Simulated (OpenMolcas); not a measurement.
# SF2: excited-state calculation (part 1 of 3)

SF2 (sulfur difluoride), computed with MC-PDFT (ftLSDA)/ANO-RCC-VDZ, DKH2 (OpenMolcas 26.06).

The geometry comes from this level: PBE0-D4/def2-TZVP.

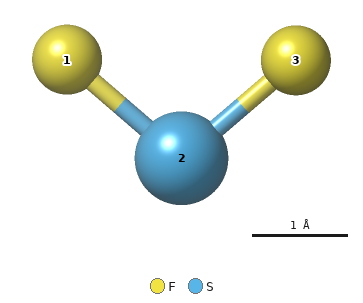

Figure 1. The input geometry (ball-and-stick view, seen on its broad side; atoms are numbered from 1 in the order of the input).

Input file:
```
>>> EXPORT MOLCAS_PRINT=2
&GATEWAY
COORD = mol.xyz
BASIS = ANO-RCC-VDZ
GROUP = NoSym
RICD
&SEWARD
&RASSCF
FILEORB = $CurrDir/step2.RasOrb
SPIN = 1
NACTEL = 6 0 0
INACTIVE = 14
RAS2 = 5
CIROOT = 5 5 1
ORBLISTING = Few
ORBAPPEAR = Compact
&MCPDFT
KSDFT = FT:LSDA
```

File mol.xyz:
```
3

F      0.440140     1.116450     0.365400
S     -0.601990     0.126530    -0.315250
F      0.161840    -1.242970    -0.050150
```

Hardware: 1 thread of Intel Xeon (Granite Rapids), 64 GiB of memory available, shared host.

Launch command:
```bash
export MOLCAS_MEM=1860
pymolcas step7.input > step7.log
```

The program's output:
```
--- Start Module: gateway ---

                                              &GATEWAY

                       available to each process: 1.9 GB of memory, 1 thread

++    Symmetry information:
      ---------------------

                    Character Table for C1

                             E
                    a        1  x, y, xy, Rz, z, xz, Ry, yz, Rx, I
--

++    Basis set information:
      ----------------------

      Basis set label: F.ANO-RCC...3S2P.

      Electronic valence basis set:
      ------------------
      Associated Effective Charge   9.000000 au
      Associated Actual Charge      9.000000 au
      Nuclear Model: Point charge

      Shell  nPrim  nBasis  Cartesian Spherical Contaminant
         s      14       3        X
         p       9       2        X

      Basis set label: S.ANO-RCC...4S3P.

      Electronic valence basis set:
      ------------------
      Associated Effective Charge  16.000000 au
      Associated Actual Charge     16.000000 au
      Nuclear Model: Point charge

      Shell  nPrim  nBasis  Cartesian Spherical Contaminant
         s      17       4        X
         p      12       3        X

      Basis set label: F.ANO-RCC...3S2P.

      Electronic valence basis set:
      ------------------
      Associated Effective Charge   9.000000 au
      Associated Actual Charge      9.000000 au
      Nuclear Model: Point charge

      Shell  nPrim  nBasis  Cartesian Spherical Contaminant
         s      14       3        X
         p       9       2        X
--

++    Molecular structure info:
      -------------------------

                    ************************************************
                    **** Cartesian Coordinates / bohr, angstrom ****
                    ************************************************

     Center  Label                x              y              z                     x              y              z
        1      F1               0.831744       2.109785       0.690506              0.440140       1.116450       0.365400
        2      S2              -1.137596       0.239107      -0.595736             -0.601990       0.126530      -0.315250
        3      F3               0.305833      -2.348873      -0.094770              0.161840      -1.242970      -0.050150

                    ***************************************
                    *    InterNuclear Distances / bohr    *
                    ***************************************

               1 F1            2 S2            3 F3
    1 F1       0.000000
    2 S2       3.005354        0.000000
    3 F3       4.557726        3.005345        0.000000

                    *******************************************
                    *    InterNuclear Distances / angstrom    *
                    *******************************************

               1 F1            2 S2            3 F3
    1 F1       0.000000
    2 S2       1.590365        0.000000
    3 F3       2.411845        1.590360        0.000000
--

            Nuclear Potential Energy            113.60114102 au

--- Stop Module: gateway /rc=_RC_ALL_IS_WELL_ ---

--- Start Module: seward ---

                                              &SEWARD

                       available to each process: 1.9 GB of memory, 1 thread

               SEWARD will generate:
                  Multipole Moment integrals up to order  2
                  Kinetic Energy integrals
                  Nuclear Attraction integrals (point charge)
                  One-Electron Hamiltonian integrals
                  Velocity integrals
                  Relativistic Douglas-Kroll-Hess integrals:
                    - Parametrization         : EXP
                    - DKH order of Hamiltonian: 2
                    - DKH order of Properties : 0
                         - multipole moment operators
                         - electric potential operators
                         - contact operators
                  Orbital angular momentum around ( -0.2109   0.0443  -0.1105 )
                  Velocity quadrupole around ( -0.2109   0.0443  -0.1105 )
                  Atomic mean-field integrals
                  RI decomposed two-electron repulsion integrals stored Cholesky style
                   - acCD auxiliary basis
                   - CD Threshold:   1.00E-04

                   Integrals are discarded if absolute value <: 1.00E-14
                   Integral cutoff threshold is set to       <: 1.00E-16

            Nuclear Potential Energy            113.60114102 au

      Basis set specifications :
      Symmetry species         a
      Basis functions           31

--- Stop Module: seward /rc=_RC_ALL_IS_WELL_ ---

--- Start Module: rasscf ---

                                              &RASSCF

                       available to each process: 1.9 GB of memory, 1 thread

      Header of the ONEINT file:
      --------------------------

      OrdInt status: non-squared

      Cartesian coordinates in angstrom:
      -----------------------------------------------------
      No.  Label        X            Y            Z
      -----------------------------------------------------
       1   F1         0.44014000   1.11645000   0.36540000
       2   S2        -0.60199000   0.12653000  -0.31525000
       3   F3         0.16184000  -1.24297000  -0.05015000
      -----------------------------------------------------
      Nuclear repulsion energy =  113.60114102

++    Wave function specifications:
      -----------------------------

      Number of closed shell electrons          28
      Number of electrons in active shells       6
      Max number of holes in RAS1 space          0
      Max nr of electrons in RAS3 space          0
      Number of inactive orbitals               14
      Number of active orbitals                  5
      Number of secondary orbitals              12
      Spin quantum number                      0.0
      State symmetry                             1
--

++    Orbital specifications:
      -----------------------

      Symmetry species                           1
                                                 a
      Frozen orbitals                            0
      Inactive orbitals                         14
      Active orbitals                            5
      RAS1 orbitals                              0
      RAS2 orbitals                              5
      RAS3 orbitals                              0
      Secondary orbitals                        12
      Deleted orbitals                           0
      Number of basis functions                 31
--

++    CI expansion specifications:
      ----------------------------

      Number of CSFs                            50
      Number of spin combinations               55
      Number of determinants                   100
      Number of root(s) required                 5
      Root chosen for geometry opt.              5
      CI roots used                              1     2     3     4     5
      weights                                0.200 0.200 0.200 0.200 0.200
      highest root included in the CI            5
      max. size of the explicit Hamiltonian     50
--

++    Optimization specifications:
      ----------------------------

      RASSCF algorithm: LK RI/DF
      Maximum number of macro iterations       200
      Maximum number of SX iterations          100
      Threshold for RASSCF energy            1.000E-08
      Threshold for max MO rotation          1.000E-01
      Threshold for max BLB element          1.000E-04
      Level shift parameter                  5.000E-01
      Make Quasi-Newton update
--

      The MO-coefficients are taken from the file:
      step2.RasOrb
      Title: RASSCF average (pseudo-natural) orbitals

      Total molecular charge    0.00

      ************************************************************************************************************************
      *                                            Wave function control section                                             *
      ************************************************************************************************************************

                                         RASSCF iterations: Energy and convergence statistics
                                         ----------------------------------------------------

          iter iter root      energy       change     param      element    value   shift minimum  type update hh:mm:ss
 Nr of preliminary CI iterations:   1
        1   1    3    0  -597.33705732    0.00E+00   1.23E-05   10  16 1 -1.99E-06   0.07   0.00    SX    NO    0:00:00
        2   1    3    0  -597.33705732   -6.08E-11  -6.79E-06   10  16 1 -1.10E-06   0.07   0.00    SX    NO    0:00:00
        3   1    2    0  -597.33705732   -1.92E-11  -4.08E-06   10  16 1 -6.62E-07   0.07   0.00    SX    NO    0:00:00
        4   1    2    0  -597.33705732   -5.34E-12  -2.31E-06   10  16 1 -3.75E-07   0.07   0.00    SX    NO    0:00:00
      Convergence after  4 iterations
        5   1    2    0  -597.33705732   -2.96E-12  -2.31E-06   10  16 1 -2.30E-07   0.07   0.00    SX    NO    0:00:00

      ************************************************************************************************************************
                                                      Wave function printout:
                       occupation of active orbitals, and spin coupling of open shells (u,d: Spin up or down)
      ************************************************************************************************************************

      Note: transformation to natural orbitals
      has been made, which may change the order of the CSFs.

      printout of CI-coefficients larger than  0.05 for root  1
      energy=    -597.587036
      conf/sym  11111     Coeff  Weight
             1  22200  -0.97969 0.95980
             9  2u20d   0.05176 0.00268
            23  20220   0.07998 0.00640
            26  20202   0.07167 0.00514
            30  ud2ud  -0.12064 0.01455
            38  02202   0.07439 0.00553

      printout of CI-coefficients larger than  0.05 for root  2
      energy=    -597.397793
      conf/sym  11111     Coeff  Weight
             2  22ud0  -0.98478 0.96979
            10  2udud  -0.05715 0.00327
            11  2uudd   0.05876 0.00345
            21  u2d02   0.07620 0.00581
            27  20ud2   0.07266 0.00528
            31  udu2d  -0.08187 0.00670
            39  02ud2   0.07327 0.00537

      printout of CI-coefficients larger than  0.05 for root  3
      energy=    -597.353623
      conf/sym  11111     Coeff  Weight
             4  22u0d  -0.97728 0.95508
             8  2ud20  -0.08871 0.00787
            18  u2dud   0.13593 0.01848
            25  20u2d  -0.08165 0.00667
            33  udud2   0.07497 0.00562
            37  02u2d  -0.05585 0.00312

      printout of CI-coefficients larger than  0.05 for root  4
      energy=    -597.182995
      conf/sym  11111     Coeff  Weight
             3  22020   0.90811 0.82466
             6  22002  -0.29047 0.08438
             9  2u20d  -0.14568 0.02122
            15  u22d0  -0.17666 0.03121
            22  u20d2  -0.12802 0.01639
            23  20220  -0.11010 0.01212
            40  02022  -0.05602 0.00314

      printout of CI-coefficients larger than  0.05 for root  5
      energy=    -597.163839
      conf/sym  11111     Coeff  Weight
             5  220ud  -0.11009 0.01212
             7  2u2d0   0.87943 0.77340
            17  u220d   0.35562 0.12647
            24  202ud   0.08583 0.00737
            29  ud220   0.18540 0.03437
            32  ud202  -0.16407 0.02692
            36  022ud  -0.10793 0.01165
            48  0u2d2  -0.07221 0.00521

      Natural orbitals and occupation numbers for root  1
      sym 1:   1.969226   1.961085   1.994681   0.034947   0.040060

      Natural orbitals and occupation numbers for root  2
      sym 1:   1.976922   1.975945   1.000000   1.000728   0.046405

      Natural orbitals and occupation numbers for root  3
      sym 1:   1.969757   1.974457   1.000000   0.059317   0.996469

      Natural orbitals and occupation numbers for root  4
      sym 1:   1.959019   1.949215   0.138308   1.716311   0.237147

      Natural orbitals and occupation numbers for root  5
      sym 1:   1.791737   1.142757   1.971075   0.867764   0.226666

      ************************************************************************************************************************
      *                                                    Final results                                                     *
      ************************************************************************************************************************

++    Final optimization conditions:
      ------------------------------

      Average CI energy                            -597.33705732
      RASSCF energy for state  5                   -597.16383927
      Super-CI energy                                -0.00000000
      RASSCF energy change                           -0.00000000
      Max change in MO coefficients               2.006E-06
      Max non-diagonal density matrix element    -2.308E-06
      Maximum BLB matrix element                 -2.301E-07
      (orbital pair  10,  16 in symmetry   1)
      Norm of electronic gradient            1.380E-01
--

      Final state energy(ies):
      ------------------------

::    RASSCF root number  1 Total energy:   -597.58703639
::    RASSCF root number  2 Total energy:   -597.39779341
::    RASSCF root number  3 Total energy:   -597.35362279
::    RASSCF root number  4 Total energy:   -597.18299476
::    RASSCF root number  5 Total energy:   -597.16383927

++    Molecular orbitals:
      -------------------

      Pseudonatural active orbitals and approximate occupation numbers

      MOLECULAR ORBITALS FOR SYMMETRY SPECIES 1: a

      INDEX  ENERGY  OCCUPATION COEFFICIENTS ...
          1  -92.4230    2.0000
                10 S2     1s     ( 1.0000)
          2  -26.3568    2.0000
                 1 F1     1s     (-0.6934)  23 F3     1s     ( 0.7205)
          3  -26.3567    2.0000
                 1 F1     1s     ( 0.7205)  23 F3     1s     ( 0.6934)
          4   -9.1893    2.0000
                11 S2     2s     ( 1.0001)
          5   -6.8178    2.0000
                14 S2     2px    ( 0.1153)  17 S2     2py    ( 0.9782)  20 S2     2pz    ( 0.1723)
          6   -6.8167    2.0000
                14 S2     2px    ( 0.8708)  17 S2     2py    (-0.1830)  20 S2     2pz    ( 0.4560)
          7   -6.8136    2.0000
                14 S2     2px    (-0.4777)  20 S2     2pz    ( 0.8731)
          8   -1.6988    2.0000
                 2 F1     2s     ( 0.6378)  12 S2     3s     ( 0.2059)  24 F3     2s     ( 0.6379)
          9   -1.6278    2.0000
                 2 F1     2s     (-0.7089)  24 F3     2s     ( 0.7089)
         10   -1.0109    2.0000
                 2 F1     2s     ( 0.3431)   4 F1     2px    ( 0.1520)   6 F1     2py    ( 0.1619)   8 F1     2pz    ( 0.1012)
                12 S2     3s     (-0.8442)  24 F3     2s     ( 0.3431)  26 F3     2px    ( 0.1074)  28 F3     2py    (-0.2164)
```

Cost: the OpenMolcas run behind this (3 atoms in its input) needed 2.7 s on one thread of Intel Xeon 6975P-C (Granite Rapids). The machine was shared, so the time is rough.
